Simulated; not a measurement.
**V(100) / 4 layers MgO / V(100): current against voltage**

How much leaks through the barrier in V(100) / 4 layers MgO / V(100)?

Main program and level: unnamed code; plane-wave DFT, PBE+D3(BJ), PAW files; relaxation of a short slab with its lowest layers held; PAW set soft_1, in the first sound run; inputs show where later runs differ.

### Step 1. The structure

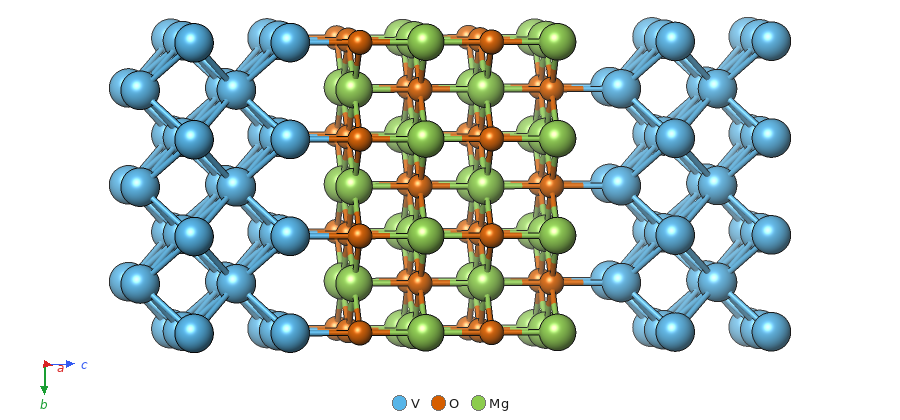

The cell as given, from the side, with the c axis across the page (vanadium blue, oxygen orange, magnesium green). 2×3×1 cells are drawn. Some periodic images of atoms are drawn too.

The cell holds 16 atoms: 8 V, 4 O and 4 Mg. Cell: a = 3.026 Å, b = 3.026 Å, c = 34.677 Å, α = 90.0°, β = 90.0°, γ = 90.0°. It derives from MgO and V. Vacuum lies along c.

### Step 2. Relaxation of a short slab

The distances at the junction aren't known in advance. A short slab of four layers a side finds them cheaply; its lowest layers are held. D3(BJ) dispersion is added in case the barrier binds weakly; it also acts between the metal's atoms, where it tends to overbind.

input.yaml reads:

```yaml
crystal:
  lattice:
    - [3.026, 0.0, 0.0]
    - [0.0, 3.026, 0.0]
    - [0.0, 0.0, 34.6770703043]
  atoms:
    - { symbol: V, position: [0.5, 0.5, 0.1730249974] }
    - { symbol: V, position: [0.0, 0.0, 0.2166561343] }
    - { symbol: V, position: [0.5, 0.5, 0.2602872711] }
    - { symbol: V, position: [0.0, 0.0, 0.303918408] }
    - { symbol: O, position: [0.0, 0.0, 0.3670810805] }
    - { symbol: Mg, position: [0.5, 0.5, 0.3670810805] }
    - { symbol: O, position: [0.5, 0.5, 0.4268561939] }
    - { symbol: Mg, position: [0.0, 0.0, 0.4268561939] }
    - { symbol: O, position: [0.0, 0.0, 0.4866313074] }
    - { symbol: Mg, position: [0.5, 0.5, 0.4866313074] }
    - { symbol: O, position: [0.5, 0.5, 0.5464064208] }
    - { symbol: Mg, position: [0.0, 0.0, 0.5464064208] }
    - { symbol: V, position: [0.5, 0.5, 0.6095690933] }
    - { symbol: V, position: [0.0, 0.0, 0.6532002302] }
    - { symbol: V, position: [0.5, 0.5, 0.696831367] }
    - { symbol: V, position: [0.0, 0.0, 0.7404625039] }
kpoints:
  mp_grid: { grid: [8, 8, 1] }
hamiltonian:
  xc: pbe
  dispersion: d3bj
  pseudopotentials: { kind: paw, paw: { folder: soft_1 } }
scf:
  occupations: { method: fermi_dirac, width: 0.1 }
relax:
  f_tol: 0.03
  max_steps: 80
  constraints: [{ sites: [0, 1] }]
output:
  write_potential: true
  write_density: true
  volumetric_format: npy
```

Started as:

```sh
> dft run input.yaml --threads 4 --pin off --max-ram 15360MiB --backend cpu --events-out ev --progress --plain --runs-dir out
```

Numbers of over 12 decimals in the logs are rounded to 6 here.

Output:

```text
Warning: crystal.symmetry: narrowed to the stabiliser of the relax constraints — unitary ops 16 → 8; lowered at sites 0, 1, 14, 15 (the operations that carried what is held of a site onto what its image site leaves free; the constrained walk keeps no symmetry that its constraints do not admit)
Engine: dft, x86_64-unknown-linux-gnu
Pseudopotentials: kind: paw
Pseudopotential: V, paw, valence charge 13, recommended cutoff 420 eV (normal), soft_1/V.paw
Pseudopotential: O, paw, valence charge 6, recommended cutoff 420 eV (normal), soft_1/O.paw
Pseudopotential: Mg, paw, valence charge 10, recommended cutoff 420 eV (normal), soft_1/Mg.paw
Functional definition: PBE
  parameter kappa = 0.804
  parameter beta = 0.066725
  exchange = pbe_x(kappa = kappa, mu = beta*pi^2/3)
  correlation = pbe_c(beta = beta)
Crystal: 16 atoms, lattice volume = 317.527 Å³
Basis set: ecut = 420 eV, 6115 PW (Γ), exchange–correlation on 48×48×480 points (8 copies of the dense FFT grid, shifted against one another)
Bands: 101, of which v1, the nominal top of the filled ones, is band 84 counted from 1 (83 counted from 0)
Symmetry: 8 space group operations
k-points: 15 of 64
Non-local potential: V, projectors of the file, l = 0: 3, l = 1: 2, l = 2: 3, l = 3: 1
Non-local potential: O, projectors of the file, l = 0: 2, l = 1: 2, l = 2: 1
Non-local potential: Mg, projectors of the file, l = 0: 3, l = 1: 2, l = 2: 1
PAW form: soft (Blöchl's): semilocal exchange-correlation on the pseudo side does not see the compensation charge
PAW one-centre angular grid: V, 590 points (default); XC on 64 Gauss nodes
PAW one-centre angular grid: O, 110 points (default); XC on 64 Gauss nodes
PAW one-centre angular grid: Mg, 110 points (default); XC on 64 Gauss nodes
Initial density: superposition of atomic densities (neutral atoms: chi_scale 0, normalization atom)
Initial wavefunctions: pseudopotential atomic-orbital guess
Functional: x = pbe(κ = 0.804, μ = 0.219515), c = pbe(β = 0.066725)
SCF iter   1: F=—  HF=-33292.992156 eV  |F-HF|=—  |Δ(HF+E_count)|=         —  Δρ=1.28e-1  dr2=1.70e2  ethr=3.10e-3  ⟨swp⟩=7.7  Hψ=6682  notcnv=0
preconditioner: auto → LDOS  [metal: Δε(μ)=0.081 eV  Ē_g=6.921 eV  σ=0.100 eV  W_gap=0.20  n_scr=86 (ndim 8)  ℏωp=17.7 eV  f_vac=0.334  D(μ)=8.86/eV (n_scr^D=60)  β→1.0]
SCF iter   2: F=—  HF=-33336.384509 eV  |F-HF|=—  |Δ(HF+E_count)|=    4.34e1  Δρ=2.80e-1  dr2=2.93e3  ethr=3.10e-3  ⟨swp⟩=17.5  Hψ=14994  notcnv=0  defer=6  recentre
SCF iter   3: F=—  HF=-33280.421964 eV  |F-HF|=—  |Δ(HF+E_count)|=    5.60e1  Δρ=6.23e-2  dr2=8.36e1  ethr=3.10e-3  ⟨swp⟩=14.0  Hψ=8190  notcnv=0  defer=23
SCF iter   4: F=—  HF=-33280.266869 eV  |F-HF|=—  |Δ(HF+E_count)|=   1.55e-1  Δρ=1.97e-2  dr2=2.39e1  ethr=3.10e-3  ⟨swp⟩=8.4  Hψ=3616  notcnv=0  defer=21
SCF iter   5: F=—  HF=-33279.042386 eV  |F-HF|=—  |Δ(HF+E_count)|=    1.22e0  Δρ=9.60e-3  dr2=8.32e0  ethr=3.10e-3  ⟨swp⟩=4.8  Hψ=2679  notcnv=0  defer=4
SCF iter   6: F=—  HF=-33277.783811 eV  |F-HF|=—  |Δ(HF+E_count)|=    1.26e0  Δρ=1.43e-2  dr2=2.54e0  ethr=3.10e-3  ⟨swp⟩=3.7  Hψ=2369  notcnv=0  defer=1
SCF iter   7: F=—  HF=-33277.055838 eV  |F-HF|=—  |Δ(HF+E_count)|=   7.28e-1  Δρ=8.26e-3  dr2=1.19e0  ethr=1.51e-3  ⟨swp⟩=4.6  Hψ=3192  notcnv=0  defer=3
SCF iter   8: F=—  HF=-33276.987247 eV  |F-HF|=—  |Δ(HF+E_count)|=   6.86e-2  Δρ=3.11e-3  dr2=1.16e-1  ethr=7.09e-4  ⟨swp⟩=3.1  Hψ=2242  notcnv=0  defer=2
SCF iter   9: F=—  HF=-33276.982155 eV  |F-HF|=—  |Δ(HF+E_count)|=   5.09e-3  Δρ=1.86e-3  dr2=4.50e-2  ethr=6.88e-5  ⟨swp⟩=2.1  Hψ=2001  notcnv=0  defer=1
SCF iter  10: F=—  HF=-33276.979917 eV  |F-HF|=—  |Δ(HF+E_count)|=   2.24e-3  Δρ=7.49e-4  dr2=8.80e-3  ethr=2.68e-5  ⟨swp⟩=2.2  Hψ=1951  notcnv=0
SCF iter  11: F=—  HF=-33276.980644 eV  |F-HF|=—  |Δ(HF+E_count)|=   7.27e-4  Δρ=7.19e-4  dr2=5.62e-3  ethr=5.24e-6  ⟨swp⟩=2.7  Hψ=2083  notcnv=0
SCF iter  12: F=—  HF=-33276.980175 eV  |F-HF|=—  |Δ(HF+E_count)|=   4.69e-4  Δρ=2.62e-4  dr2=7.40e-4  ethr=3.34e-6  ⟨swp⟩=1.9  Hψ=1714  notcnv=0
SCF iter  13: F=—  HF=-33276.980098 eV  |F-HF|=—  |Δ(HF+E_count)|=   7.67e-5  Δρ=9.89e-5  dr2=4.60e-5  ethr=4.40e-7  ⟨swp⟩=2.4  Hψ=2103  notcnv=0
SCF iter  14: F=-33276.980087 eV  HF=-33276.980097 eV  |F-HF|=1.01e-5  |Δ(HF+E_count)|=   8.39e-7  Δρ=3.54e-5  dr2=1.22e-5  ethr=1.34e-8  ⟨swp⟩=16.9  Hψ=16174  notcnv=0
SCF 1 converged in 14 iterations: F = -33276.980087 eV  dr2 = 1.22e-5
  greatest PAW one-centre occupation: 1.000 electrons in one spin orbital (limit 2), on the Mg atom at site 7 (counted from 0), in its partial waves of l = 0
relax step   1: F+E_penalty+E_count = -33276.98008735 eV  Δ(F+E_penalty+E_count) = +0.000e0 eV  max|allowed force component| = 1.126e0 eV/Å  Δτ_max = 0.0000 Å  (14 SCF iters, dr2 threshold 2.25e-5 eV, accepted)
Initial density: handed on by an earlier stage of this run
Initial wavefunctions: those handed on with the density
SCF iter   1: F=—  HF=-33277.494509 eV  |F-HF|=—  |Δ(HF+E_count)|=         —  Δρ=2.41e-2  dr2=1.85e1  ethr=3.10e-3  ⟨swp⟩=8.7  Hψ=4673  notcnv=0
preconditioner: auto → LDOS  [metal: Δε(μ)=0.009 eV  Ē_g=6.346 eV  σ=0.100 eV  W_gap=0.02  n_scr=86 (ndim 8)  ℏωp=17.7 eV  f_vac=0.350  D(μ)=16.01/eV (n_scr^D=160)  β→1.0]
SCF iter   2: F=—  HF=-33277.361153 eV  |F-HF|=—  |Δ(HF+E_count)|=   1.33e-1  Δρ=1.64e-2  dr2=3.10e0  ethr=3.10e-3  ⟨swp⟩=2.2  Hψ=1941  notcnv=0
SCF iter   3: F=—  HF=-33277.272241 eV  |F-HF|=—  |Δ(HF+E_count)|=   8.89e-2  Δρ=3.09e-3  dr2=1.24e-1  ethr=1.84e-3  ⟨swp⟩=2.1  Hψ=1997  notcnv=0
SCF iter   4: F=—  HF=-33277.271604 eV  |F-HF|=—  |Δ(HF+E_count)|=   6.37e-4  Δρ=1.26e-3  dr2=2.74e-2  ethr=7.38e-5  ⟨swp⟩=2.1  Hψ=1992  notcnv=0
SCF iter   5: F=—  HF=-33277.271355 eV  |F-HF|=—  |Δ(HF+E_count)|=   2.49e-4  Δρ=3.92e-4  dr2=2.47e-3  ethr=1.63e-5  ⟨swp⟩=2.0  Hψ=1869  notcnv=0
SCF iter   6: F=—  HF=-33277.271373 eV  |F-HF|=—  |Δ(HF+E_count)|=   1.76e-5  Δρ=1.93e-4  dr2=2.13e-4  ethr=1.47e-6  ⟨swp⟩=2.1  Hψ=2041  notcnv=0
SCF iter   7: F=—  HF=-33277.271367 eV  |F-HF|=—  |Δ(HF+E_count)|=   5.87e-6  Δρ=9.23e-5  dr2=8.21e-5  ethr=1.27e-7  ⟨swp⟩=2.9  Hψ=2192  notcnv=0
SCF iter   8: F=-33277.271349 eV  HF=-33277.271370 eV  |F-HF|=2.08e-5  |Δ(HF+E_count)|=   3.06e-6  Δρ=5.52e-5  dr2=2.40e-5  ethr=4.72e-8  ⟨swp⟩=13.9  Hψ=14987  notcnv=0
SCF 2 converged in 8 iterations: F = -33277.271349 eV  dr2 = 2.40e-5
  greatest PAW one-centre occupation: 1.000 electrons in one spin orbital (limit 2), on the Mg atom at site 9 (counted from 0), in its partial waves of l = 0
[...]
SCF iter   4: F=—  HF=-33277.473734 eV  |F-HF|=—  |Δ(HF+E_count)|=   2.66e-2  Δρ=1.95e-3  dr2=4.23e-2  ethr=3.09e-4  ⟨swp⟩=2.3  Hψ=2045  notcnv=0
SCF iter   5: F=—  HF=-33277.473301 eV  |F-HF|=—  |Δ(HF+E_count)|=   4.33e-4  Δρ=5.14e-4  dr2=3.07e-3  ethr=2.52e-5  ⟨swp⟩=2.0  Hψ=1914  notcnv=0
SCF iter   6: F=—  HF=-33277.473389 eV  |F-HF|=—  |Δ(HF+E_count)|=   8.84e-5  Δρ=1.64e-4  dr2=1.65e-4  ethr=1.83e-6  ⟨swp⟩=2.0  Hψ=2018  notcnv=0
SCF iter   7: F=—  HF=-33277.473396 eV  |F-HF|=—  |Δ(HF+E_count)|=   6.36e-6  Δρ=7.53e-5  dr2=4.72e-5  ethr=9.83e-8  ⟨swp⟩=2.9  Hψ=2322  notcnv=0
SCF iter   8: F=—  HF=-33277.473402 eV  |F-HF|=—  |Δ(HF+E_count)|=   6.66e-6  Δρ=7.77e-5  dr2=2.28e-5  ethr=1.30e-8  ⟨swp⟩=13.7  Hψ=15002  notcnv=0
SCF iter   9: F=-33277.473397 eV  HF=-33277.473400 eV  |F-HF|=2.45e-6  |Δ(HF+E_count)|=   2.68e-6  Δρ=2.69e-5  dr2=3.33e-6  ethr=1.30e-8  ⟨swp⟩=12.8  Hψ=13867  notcnv=0
SCF 3 converged in 9 iterations: F = -33277.473397 eV  dr2 = 3.33e-6
relax step   3: F+E_penalty+E_count = -33277.47339719 eV  Δ(F+E_penalty+E_count) = -2.020e-1 eV  max|allowed force component| = 3.559e-1 eV/Å  Δτ_max = 0.1945 Å  (9 SCF iters, dr2 threshold 2.18e-5 eV, accepted)
[...]
relax step   4: F+E_penalty+E_count = -33277.58150958 eV  Δ(F+E_penalty+E_count) = -1.081e-1 eV  max|allowed force component| = 2.328e-1 eV/Å  Δτ_max = 0.2000 Å  (9 SCF iters, dr2 threshold 3.48e-5 eV, accepted)
[...]
relax step   5: F+E_penalty+E_count = -33277.65096401 eV  Δ(F+E_penalty+E_count) = -6.945e-2 eV  max|allowed force component| = 1.330e-1 eV/Å  Δτ_max = 0.1946 Å  (9 SCF iters, dr2 threshold 1.97e-5 eV, accepted)
[...]
relax step   6: F+E_penalty+E_count = -33277.68963405 eV  Δ(F+E_penalty+E_count) = -3.867e-2 eV  max|allowed force component| = 5.439e-2 eV/Å  Δτ_max = 0.1914 Å  (10 SCF iters, dr2 threshold 5.77e-6 eV, accepted)
[...]
relax step   7: F+E_penalty+E_count = -33277.69494092 eV  Δ(F+E_penalty+E_count) = -5.307e-3 eV  max|allowed force component| = 3.204e-2 eV/Å  Δτ_max = 0.1019 Å  (11 SCF iters, accepted)
SCF iter   1: F=—  HF=-33277.696684 eV  |F-HF|=—  |Δ(HF+E_count)|=         —  Δρ=2.25e-3  dr2=1.25e-1  ethr=4.36e-4  ⟨swp⟩=2.1  Hψ=2328  notcnv=0
preconditioner: auto → LDOS  [metal: Δε(μ)=0.023 eV  Ē_g=6.466 eV  σ=0.100 eV  W_gap=0.06  n_scr=86 (ndim 8)  ℏωp=17.7 eV  f_vac=0.372  D(μ)=13.91/eV (n_scr^D=114)  β→1.0]
SCF iter   2: F=—  HF=-33277.694991 eV  |F-HF|=—  |Δ(HF+E_count)|=   1.69e-3  Δρ=1.05e-3  dr2=1.02e-2  ethr=7.41e-5  ⟨swp⟩=1.1  Hψ=1756  notcnv=0
SCF iter   3: F=—  HF=-33277.694920 eV  |F-HF|=—  |Δ(HF+E_count)|=   7.03e-5  Δρ=6.67e-4  dr2=4.01e-3  ethr=6.08e-6  ⟨swp⟩=2.0  Hψ=1767  notcnv=0
SCF iter   4: F=—  HF=-33277.694756 eV  |F-HF|=—  |Δ(HF+E_count)|=   1.64e-4  Δρ=1.38e-4  dr2=1.22e-4  ethr=2.39e-6  ⟨swp⟩=2.0  Hψ=1720  notcnv=0
SCF iter   5: F=—  HF=-33277.694751 eV  |F-HF|=—  |Δ(HF+E_count)|=   4.47e-6  Δρ=5.02e-5  dr2=1.27e-5  ethr=7.29e-8  ⟨swp⟩=2.9  Hψ=2011  notcnv=0
SCF iter   6: F=—  HF=-33277.695094 eV  |F-HF|=—  |Δ(HF+E_count)|=   3.43e-4  Δρ=1.74e-5  dr2=2.09e-6  ethr=7.54e-9  ⟨swp⟩=2.9  Hψ=3080  notcnv=0
SCF iter   7: F=—  HF=-33277.695095 eV  |F-HF|=—  |Δ(HF+E_count)|=   4.34e-7  Δρ=5.95e-6  dr2=3.33e-7  ethr=1.25e-9  ⟨swp⟩=2.1  Hψ=1893  notcnv=0
SCF iter   8: F=-33277.695095 eV  HF=-33277.695095 eV  |F-HF|=3.59e-9  |Δ(HF+E_count)|=   1.40e-7  Δρ=2.26e-6  dr2=6.86e-8  ethr=5.95e-11  ⟨swp⟩=11.3  Hψ=11579  notcnv=0
SCF 8 converged in 8 iterations: F = -33277.695095 eV  dr2 = 6.86e-8
relax step   8: F+E_penalty+E_count = -33277.69509474 eV  Δ(F+E_penalty+E_count) = -1.538e-4 eV  max|allowed force component| = 1.307e-2 eV/Å  Δτ_max = 0.0125 Å  (8 SCF iters, accepted)
NSCF: frozen V_eff on 15 k-points
the band table was solved once a step of the walk had ended and its energy, with any forces and stress, was formed, with the checks that follow a solve (6928 applications of the Hamiltonian). They found nothing against the state; the energy, forces and stress were not computed again (output.eigenvalues in the input reference)
WARN: The output density's exchange-correlation potential varies sharply where the density is thin. Do not read a vacuum level from v_tot or v_xc, or from such a field of the output density. On a cell that repeats whose density bears no net charge and no dipole along the vacuum's axis use v_es (v_loc + v_h of the components); under efield.dipole_correction with no amplitude use v_es + v_field, which holds any externa [...]
SCF converged after 8 iterations
Free energy (F): -33277.695095 eV
Harris-Foulkes:  -33277.695095 eV  (|F-HF|=3.59e-9)
Internal energy: -33277.233700 eV  (E = F + TS)
E sigma→0 (E₀):  -33277.464397 eV
Entropy (-TS):   -0.461395 eV (-28.837 meV/atom)
Fermi energy:    7.029771 eV
--- Per-component energies (eV) ---
  E_band       = -3659.693176
  E_kinetic    = 3332.351954
  E_local      = -276974.961578  (includes V_loc(G=0)·N_el)
  E_nonlocal   = 1643.885363
  E_hartree    = 136026.762896
  E_xc         = -1318.138600
  E_vxc        = -1673.632413  (∫ρ·V_xc dr)
  E_paw        = -10857.141846  (= ΣΔE_a)
  E_vpaw       = -2040.791954  (= ΣTr[D̂ρ^β])
  E_aug_tail   = 0.010935  (compensation charges beyond the density's cutoff)
  E_ewald      = 114876.526554
  E_disp       = -6.529377  (pairwise vdW)
  E_smearing   = -0.461395  (= −TS)
  E_closure    = 0.000000  (closes the sum)
  Σ components = -33277.695095   (vs F -33277.695095, Δ=0.00e0)
--- Forces (eV/Å), atoms counted from 1 ---
  atom   1  V     -0.00000000     0.00000000     1.01083521
  atom   2  V     -0.00000000     0.00000000    -1.02724551
  atom   3  V      0.00000000     0.00000000     0.00506692
  atom   4  V      0.00000000     0.00000000     0.01306568
  atom   5  O     -0.00000000     0.00000000     0.00480211
  atom   6  Mg     0.00000000     0.00000000    -0.00162769
  atom   7  O      0.00000000     0.00000000    -0.00422552
  atom   8  Mg    -0.00000000     0.00000000    -0.00290759
  atom   9  O      0.00000000     0.00000000    -0.00335076
  atom  10  Mg     0.00000000     0.00000000     0.00231321
  atom  11  O     -0.00000000     0.00000000     0.00278604
  atom  12  Mg    -0.00000000     0.00000000     0.00135330
  atom  13  V      0.00000000     0.00000000     0.00782344
  atom  14  V      0.00000000     0.00000000     0.00721821
  atom  15  V     -0.00000000     0.00000000    -0.01174094
  atom  16  V      0.00000000     0.00000000    -0.00426287
  max |Σ_I F_I| component: 9.68e-5 eV/Å
--- Band table (eV; the first three rows and the last of 15) ---
  k-point 0: bands = [... 80 lower, 7.1331, 7.1965, 7.1965, 7.3988, 7.3988, 7.4155, 7.4155, 7.4231, ... 13 higher]
  k-point 1: bands = [... 80 lower, 6.8789, 6.9788, 7.0573, 7.1932, 7.4039, 7.4076, 7.4370, 7.5117, ... 13 higher]
  k-point 2: bands = [... 80 lower, 6.4937, 6.5056, 6.9347, 7.0732, 7.1037, 7.2537, 7.3925, 7.4767, ... 13 higher]
  k-point 14: bands = [... 80 lower, 6.3280, 6.3280, 6.3622, 6.3622, 8.2479, 8.2479, 8.2750, 8.2750, ... 13 higher]
--- Relaxed structure (8 steps of the walk, 8 accepted, 0 SCFs on fresh bases) ---
  F+E_penalty+E_count = -33277.69509474 eV   max|allowed force component| = 1.307e-2 eV/Å
  atoms:
    - { symbol: V, position: [0.5, 0.5, 0.173025] }
    - { symbol: V, position: [0.0, 0.0, 0.216656] }
    - { symbol: V, position: [0.5, 0.5, 0.259505] }
    - { symbol: V, position: [0, 0.0, 0.296106] }
    - { symbol: O, position: [0, 0.0, 0.355321] }
    - { symbol: Mg, position: [0.5, 0.5, 0.353203] }
    - { symbol: O, position: [0.5, 0.5, 0.414242] }
    - { symbol: Mg, position: [0, 0.0, 0.414725] }
    - { symbol: O, position: [0, 0.0, 0.474779] }
    - { symbol: Mg, position: [0.5, 0.5, 0.474280] }
    - { symbol: O, position: [0.5, 0.5, 0.533657] }
    - { symbol: Mg, position: [0, 0.0, 0.535789] }
    - { symbol: V, position: [0.5, 0.5, 0.592680] }
    - { symbol: V, position: [0, 0.0, 0.629088] }
    - { symbol: V, position: [0.5, 0.5, 0.673377] }
    - { symbol: V, position: [0, 0.0, 0.710368] }
```

Run time: 1.8 min. Hardware: 4 threads of Intel Xeon Platinum 8375C at 2.90GHz (Ice Lake), shared host; peak memory 1.2 GiB.

This run has no spin polarisation, although V can carry a moment.

The steps of the relaxation:

```
step  energy less that of the first step (eV)  largest force component (eV/Å)
   1                                   0.0000                          1.1263
   2                                  -0.2913                          0.5906
   3                                  -0.4933                          0.3559
   4                                  -0.6014                          0.2328
   5                                  -0.6709                          0.1330
   6                                  -0.7095                          0.0544
   7                                  -0.7149                          0.0320
   8                                  -0.7150                          0.0131
```

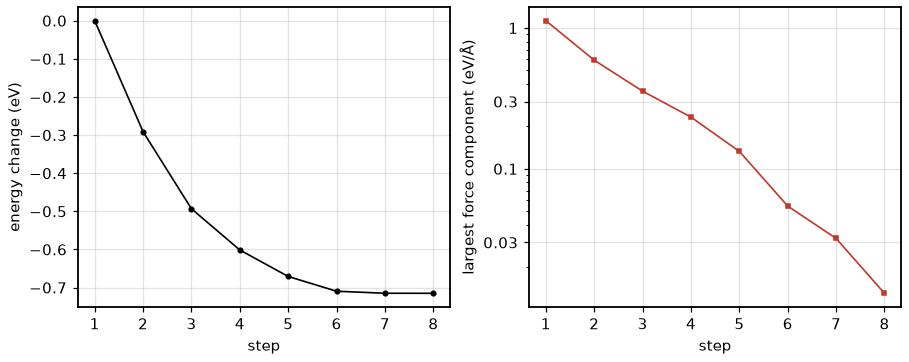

Energy and largest force along the relaxation.

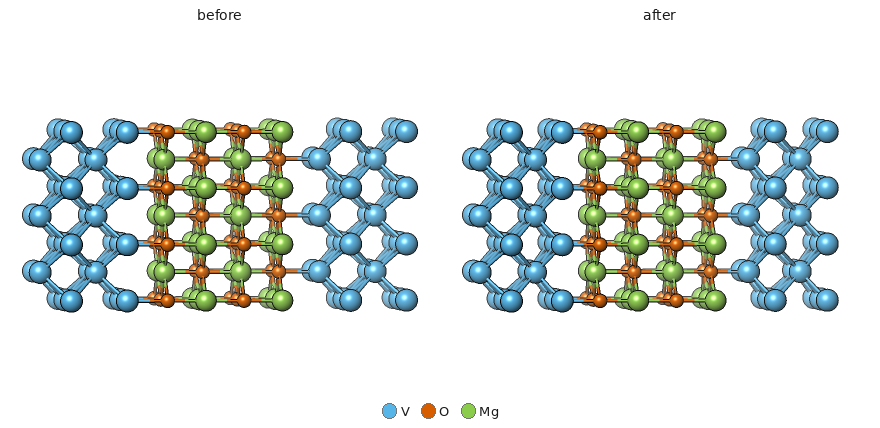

The structure before and after the relaxation, drawn at the same scale.

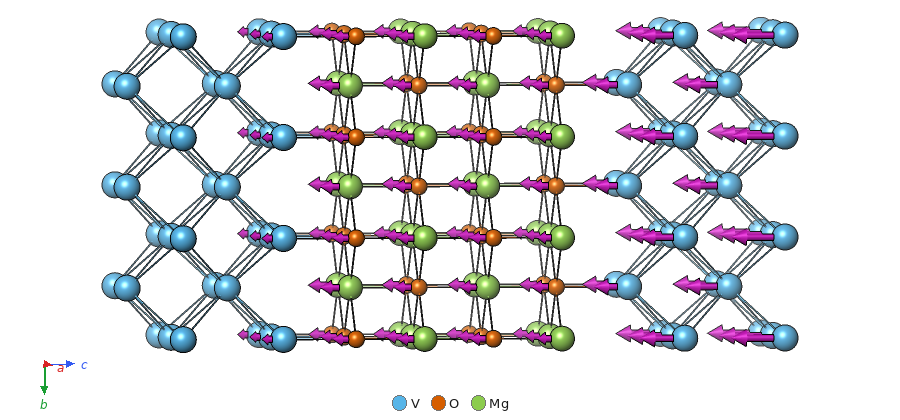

Displacements in the relaxation, exaggerated; the longest in the cell stands for 1.04 Å. 2×3×1 cells are drawn. Some periodic images of atoms are drawn too.

The atoms that moved most (Å):

```csv
atom,dx,dy,dz,length
V16,0.000,0.000,-1.044,1.044
V14,0.000,0.000,-0.836,0.836
V15,0.000,0.000,-0.813,0.813
V13,0.000,0.000,-0.586,0.586
Mg6,0.000,0.000,-0.481,0.481
O11,0.000,0.000,-0.442,0.442
O7,0.000,0.000,-0.437,0.437
Mg10,0.000,0.000,-0.428,0.428
```

Numbers from this step:

```
free energy             : -33277.6951 eV
energy at zero smearing : -33277.4644 eV
Fermi energy            : 7.030 eV
```

The largest force component on a free atom ends at 0.013 eV/Å, under the tolerance of 0.03, after 8 steps.

(Continued in part 2 of 2.)

[Logs are printed without paths, hosts, clocks, repeated set-up lines and the standing remarks that a program may print on its own settings, such as how far it seeks lower states.]

[Hosts, paths, dates, database ids (printed as entryN), source tags and the programs' standing remarks are cut or masked in the printed files.]
